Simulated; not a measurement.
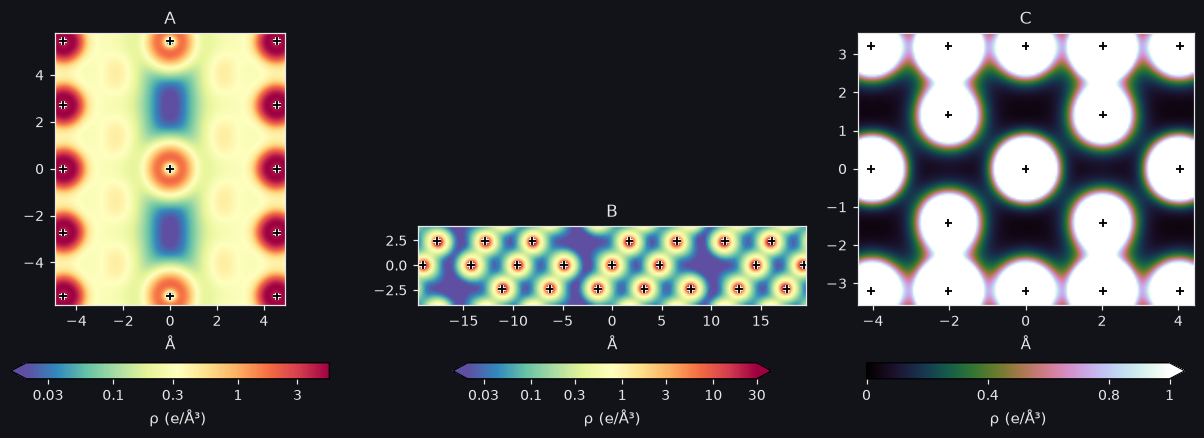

The valence electron density of 3 systems, each on a plane through atoms (crosses mark nuclei in the plane).

Method: DFT PBE, scalar-relativistic, plane waves, PAW.

System 1: CaRu$_{2}$O$_{5}$, the (100) plane of the conventional cell. Space group P4/mmm; a generated structure, not necessarily the stable one; changed on purpose from its base cell (volume × 0.97, shape and atoms relaxed); computed pressure about 2 GPa in this cell; the program warned that a starting moment wasn't kept; spin-polarised, but the moments vanished.

System 2: Sb$_{2}$Se$_{5}$, the (110) plane of the conventional cell. Space group R-3m; a cell that goes back to a database of computed crystals (as listed there, or changed since), not necessarily the ambient phase; a generated structure, not necessarily the stable one.

```xyz
21
Lattice="4.1825 0.0000 0.0000 -2.0913 3.6222 0.0000 0.0000 0.0000 38.4611" Properties=species:S:1:pos:R:3 pbc="T T T"
Sb    0.0000    0.0000    9.5611
Sb    2.0913    1.2074   22.3817
Sb    0.0000    2.4148   35.2019
Sb    2.0913    1.2074    3.2592
Sb    0.0000    2.4148   16.0794
Sb    0.0000    0.0000   28.9001
Se    0.0000    2.4148   11.3003
Se    0.0000    0.0000   24.1205
Se    2.0913    1.2074   36.9408
Se    0.0000    0.0000    4.7099
Se    2.0913    1.2074   17.5302
Se    0.0000    2.4148   30.3508
Se    0.0000    2.4148    1.5204
Se    0.0000    0.0000   14.3406
Se    2.0913    1.2074   27.1609
Se    2.0913    1.2074    8.1103
Se    0.0000    2.4148   20.9309
Se    0.0000    0.0000   33.7512
Se    0.0000    0.0000    0.0000
Se    2.0913    1.2074   12.8202
Se    0.0000    2.4148   25.6409
```

System 3: W$_{6}$Cl, the (110) plane of the conventional cell. Space group Pmmm; a generated structure, not necessarily the stable one; computed without spin polarisation.

```
W Cl
1.0
     3.11812    0.00000    0.00000
     0.00000    4.46636    0.00000
     0.00000    0.00000    9.14287
W Cl
6 1
Cartesian
  0.0000 0.0000 0.0000
  1.5591 0.0000 6.9159
  1.5591 0.0000 2.2270
  1.5591 2.2332 0.0000
  0.0000 2.2332 2.2046
  0.0000 2.2332 6.9383
  0.0000 0.0000 4.5714
```

Q: Match each panel to its system.

A: Panel A is system 3, W$_{6}$Cl: the plane holds W and Cl. W–W (2.72 Å): ρ is about 0.42 e/Å³ halfway. Panel B is system 2, Sb$_{2}$Se$_{5}$: the plane holds Sb and Se. Sb–Se (2.82 Å): ρ at the midpoint is about 0.35 e/Å³. Panel C is system 1, CaRu$_{2}$O$_{5}$: the plane holds Ca, Ru and O. Ru–O (1.79 Å): ρ at the midpoint is about 1.5 e/Å³.

Wall times: PBE single point (7 atoms), 1.9 min on one thread of Intel Xeon 6975P-C (Granite Rapids); PBE fixed-volume relaxation (8 atoms), 5.1 min on one thread of Intel Xeon Platinum 8488C (Sapphire Rapids); PBE cell relaxation (7 atoms), 6.8 min on one thread of Intel Xeon 6975P-C (Granite Rapids). Launch command: `dft run input.yaml --threads 1 --pin off --max-ram 2560MiB --backend cpu --events-out ev --progress --plain --runs-dir out`. The times give a sense of scale, and aren't a controlled comparison. The hosts were shared, and the program was a development build.
